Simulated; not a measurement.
# Calculations on CH6ClFN2Si

### Relaxation

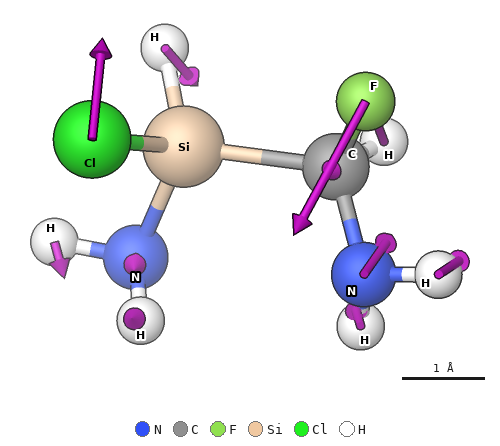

This is a relaxation of CH6ClFN2Si. The starting structure is drawn; purple arrows show the displacements, at their true length. The two geometries are superimposed by the best rigid fit.

A ball-and-stick model, seen at a tilt.

The run was meant to prepare an end point of a later path (torsion) calculation, from a guessed geometry; whether the relaxed structure still is that end point isn't judged here.

Method: RKS PBE-D4/def2-SVP. (no spin polarisation; force threshold 0.015 eV/Å; at most 40 steps)

Q: What did the optimiser do to the structure, and how much energy did it gain?

A: The energy falls by 20.6 kcal/mol in 26 accepted moves (27 points after the start). Largest force component: 1.7 eV/Å at the start, 0.013 eV/Å at the end. The line search rejected the trial step at point 18 of the run, counted from 0. The atom that moves furthest after the best rigid fit is the F atom (1.93 Å). By element the largest moves are F 1.93 Å, H 1.63 Å, Cl 1.39 Å, N 1.11 Å, C 0.36 Å, Si 0.12 Å. Among the contacts that change: C–F 1.363 → 1.453 Å, H–Si 1.440 → 1.496 Å, C–Si 1.944 → 1.911 Å, H–N 0.993 → 1.026 Å. Bond angles that change, for instance: Si–N–H 102.8° → 120.3°, N–Si–Cl 105.4° → 116.0°, C–Si–N 110.3° → 102.2°. Among other motions, groups turn about C–Si by about 110°. The run took 88 s on 2 threads of Arm Neoverse V1, on a shared host, peak memory 0.19 GiB.

### Relaxation

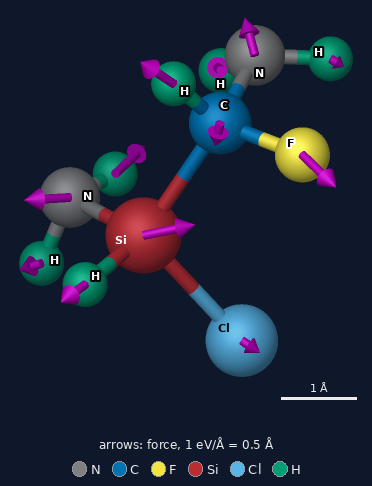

Starting geometry of CH$_{6}$ClFN$_{2}$Si with the computed forces as purple arrows. A ball-and-stick model, seen from a free direction.

The run was meant to prepare an end point of a later path (torsion) calculation, from a guessed geometry; whether the relaxed structure still is that end point isn't judged here.

The calculation used an electronic-structure code, RKS PBE-D4/def2-SVP.

Input
```yaml
crystal:
  periodic: [false, false, false]
  atoms:
    - { symbol: "N", position_ang: [-1.4248, -0.8691, -0.4885] }
    - { symbol: C, position_ang: [-0.4772, -0.8861, 0.5673] }
    - { symbol: F, position_ang: [0.75456, -0.91314, -0.01478] }
    - { symbol: Si, position_ang: [-0.6982, -2.35219, 1.82389] }
    - { symbol: "N", position_ang: [-2.35912, -2.66299, 2.08689] }
    - { symbol: Cl, position_ang: [0.06472, -4.09768, 0.97587] }
    - { symbol: H, position_ang: [-2.16, -1.5159, -0.2801] }
    - { symbol: H, position_ang: [-1.0001, -1.0952, -1.3826] }
    - { symbol: H, position_ang: [-0.53296, 0.03816, 1.12249] }
    - { symbol: H, position_ang: [-0.00816, -2.12423, 3.06655] }
    - { symbol: H, position_ang: [-2.34354, -3.51625, 2.64564] }
    - { symbol: H, position_ang: [-2.74637, -2.94837, 1.21788] }
basis:
  gaussian: { orbitals: def2-SVP }
hamiltonian:
  xc: pbe
  dispersion: d4
relax:
  f_tol: 0.015
  max_steps: 40
```

Command:
```bash
dft run input.yaml --threads 2 --pin off --max-ram 3072MiB --backend cpu --events-out ev --progress --plain --runs-dir out
```

Is this structure relaxed? If not, where do the atoms go?

Answer. It isn't relaxed: the largest force vector, on H12, is 1.80 eV/Å. The final displacements have little in common with the starting forces (cosine between the two patterns −0.12). The largest move after the best rigid fit is that of H7, 1.54 Å. By element the largest moves are H 1.54 Å, F 0.44 Å, N 0.42 Å, Cl 0.39 Å, C 0.16 Å, Si 0.14 Å. Some distances before and after: C2–F3 1.363 → 1.431 Å, Si4–H10 1.440 → 1.494 Å, C2–H9 1.080 → 1.114 Å, C2–Si4 1.944 → 1.910 Å. Among the angles between lasting bonds that change: Si4–N5–H11 102.8° → 120.4°, N5–Si4–Cl6 105.4° → 115.2°, Si4–N5–H12 107.2° → 116.7°. Among other motions, groups turn about N1–C2 by about 70°, C2–Si4 by about 30°. Over 18 geometry steps the energy falls by 1.040 eV. Largest force component: 1.5 eV/Å at the start, 0.01 eV/Å at the end. The run took 61 s on 2 threads of Arm Neoverse V1, with other jobs on the host, peak memory 0.19 GiB.

### Path

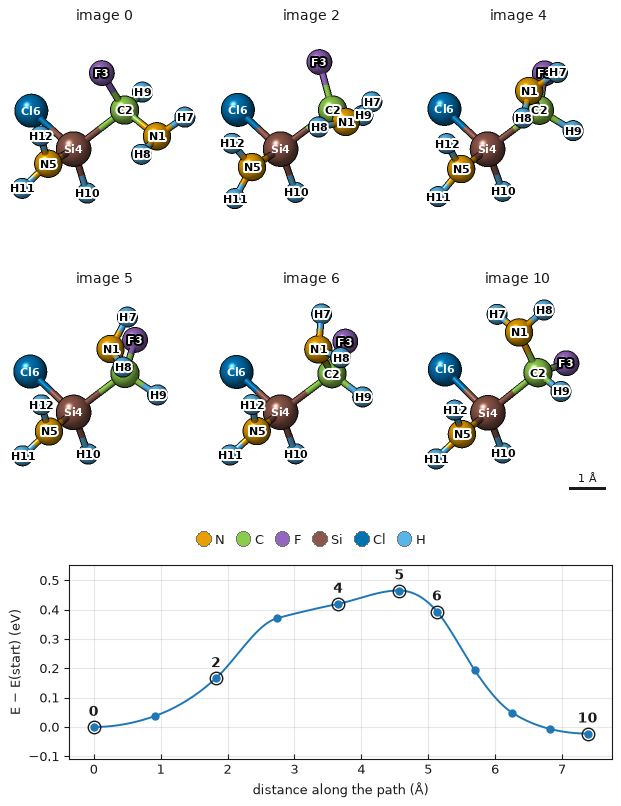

A nudged-elastic-band calculation for CH6ClFN2Si. Images are numbered from 0 (start) to 10 (end). Style: ball-and-stick. Shown from a free direction.

These are results of RKS PBE-D4/def2-SVP, not measurements. Set-up: 9 movable images; climbing image; force threshold 0.05 eV/Å; iteration limit 49; starting path through a guess of the saddle point.

Q: Describe the mechanism and the energy profile.

A: The motion is a rotation about the N1–C2 bond, with a turn of about 135° about C2–Si4. No bond forms or breaks between the ends. Bond angles that change up to the highest image, for instance: F3–C2–Si4 103.4° → 110.5°, C2–N1–H7 114.1° → 107.3°. Forward barrier 0.47 eV, backward barrier 0.49 eV, with image 5 at the top; the reaction energy is −0.02 eV. The band converged in 17 iterations. The largest component of the band force went from 60 to 0.033 eV/Å. The climbing image converged on the top of the path. Its vibrational analysis gives one imaginary mode (254i cm⁻¹), as a transition state must have.

The run took 6.9 min on 2 threads of Arm Neoverse V1, with other jobs on the host, peak memory 0.18 GiB.
